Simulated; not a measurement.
## Electronic structure of C3H8Si···CH4 in real space

Input

```
crystal:
  periodic: [false, false, false]
  atoms:
    - {symbol: Si, position_ang: [-0.792252, -0.458765, -0.750719]}
    - {symbol: C, position_ang: [2.150716, 0.908050, 1.269012]}
    - {symbol: C, position_ang: [-0.074146, -0.967420, -2.204046]}
    - {symbol: H, position_ang: [1.946097, 0.593069, 0.244993]}
    - {symbol: C, position_ang: [-1.573305, 1.218143, -0.545022]}
    - {symbol: C, position_ang: [-0.853522, -1.523812, 0.774061]}
    - {symbol: H, position_ang: [3.009019, 1.579371, 1.276470]}
    - {symbol: H, position_ang: [1.284303, 1.429524, 1.677228]}
    - {symbol: H, position_ang: [2.369796, 0.033103, 1.880953]}
    - {symbol: H, position_ang: [0.380517, -1.945441, -2.314535]}
    - {symbol: H, position_ang: [-0.043307, -0.338005, -3.086282]}
    - {symbol: H, position_ang: [-1.072120, 1.787515, 0.242323]}
    - {symbol: H, position_ang: [-1.507124, 1.783782, -1.475684]}
    - {symbol: H, position_ang: [-2.626881, 1.130875, -0.266567]}
    - {symbol: H, position_ang: [-0.335834, -1.039708, 1.606416]}
    - {symbol: H, position_ang: [-0.377050, -2.486638, 0.583155]}
    - {symbol: H, position_ang: [-1.885108, -1.703744, 1.088144]}
basis:
  gaussian: {orbitals: def2-TZVPP}
hamiltonian: {xc: pbe0, dispersion: d4}
output: {orbitals: {seedname: orbitals}}
```

Run with:

```sh
dft run in.yaml --threads 8 --pin off --events-out ev --progress --plain --max-ram 19148MiB
```

The product side of a reaction path; geometry: PBE0-D4/def2-TZVP.

Computed with RKS PBE0-D4/def2-TZVPP.

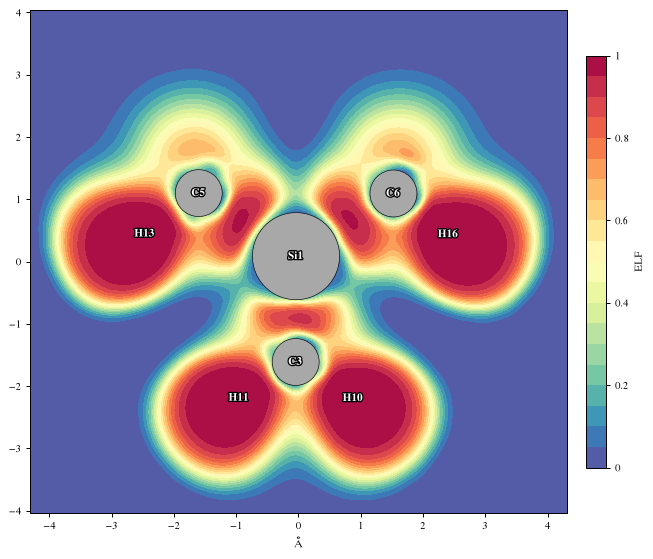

Figure 1. Electron localisation function on the plane of atoms C3, Si1 and C6. Grey discs cover the atomic cores.

> Read the bonding off the picture.

Atoms in the plane: Si, C and H. C–Si (1.70 Å): the ELF peaks at about 0.90 between the atoms (localised, covalent bonding). C–H (1.08 Å): the ELF climbs to about 1 towards the hydrogen, as it does in any bond to H: a covalent bond by its length. C–Si (1.86 Å): the ELF peaks at about 0.95 between the atoms: localised, covalent bonding.

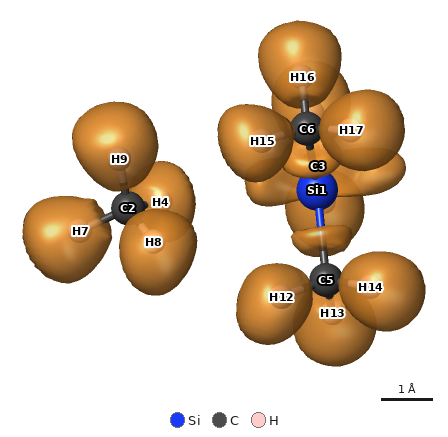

Figure 2. Isosurface of the ELF at 0.85 (orange), seen at a tilt. Only the valence region is drawn (cores and ρ < 0.01 e/Å³ removed).

> Identify the bonds, lone pairs and shells in this picture.

The ELF exceeds this value in three regions between bonded C–Si atoms (shared pairs) and twelve regions around hydrogen nuclei. Profiles from the grid: Si1···H4 (3.10 Å): the ELF dips to about 0.05 between them: a non-bonded, intermolecular contact.

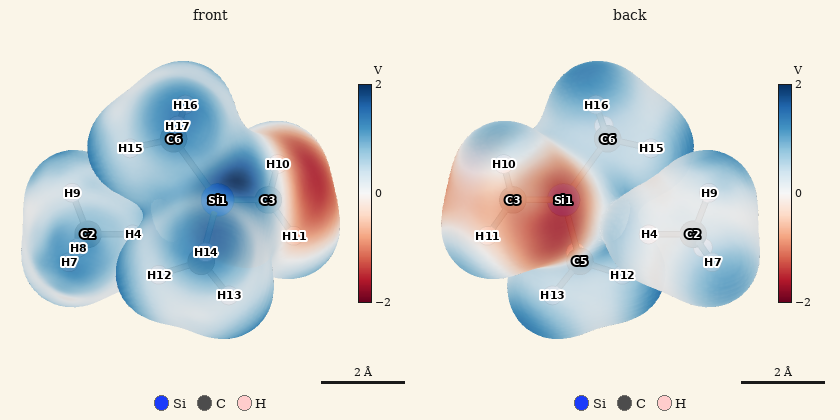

Figure 3. The electrostatic potential painted on the density surface at 0.004 e/bohr³, seen from the front and from behind; the colour scale runs from red (negative) to blue (positive).

> Where is the surface potential most negative and most positive?

The most negative region (about −1.5 V, or −35 kcal/mol for a unit charge) lies over the π face of C3, the most positive (about +1.7 V, or +39 kcal/mol for a unit charge) over Si1.

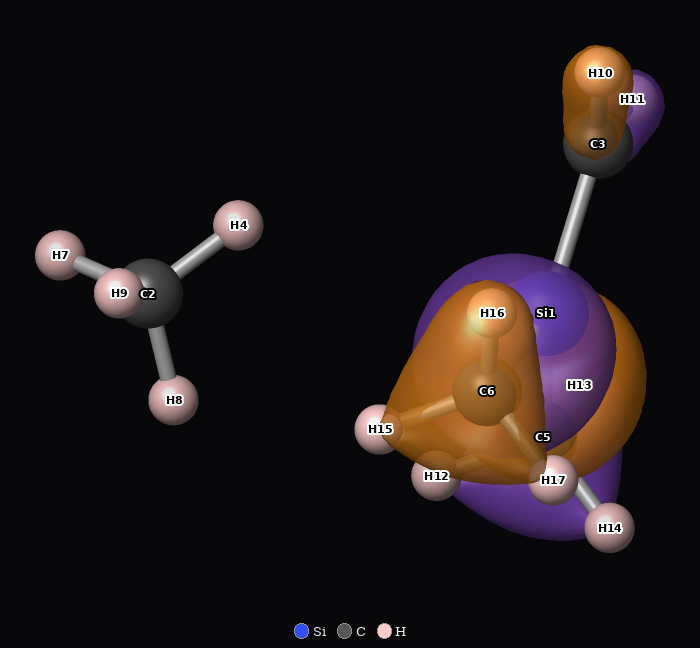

Figure 4. The HOMO−1 at ±0.15 Å⁻³ᐟ² (orange and purple are the two phases), seen from one side.

> Where does this orbital lie, and at what energy?

Its weight (Hirshfeld) is mainly on C6 (about 25 %), C5 (about 25 %) and Si1 (about 25 %). Its energy is −8.98 eV.

Run time: the PBE0-D4/def2-TZVPP run behind this (17 atoms in its input) needed 1.4 s of wall time on 8 threads of Intel Xeon 6975P-C. The host was shared with other jobs. The program was a development build.
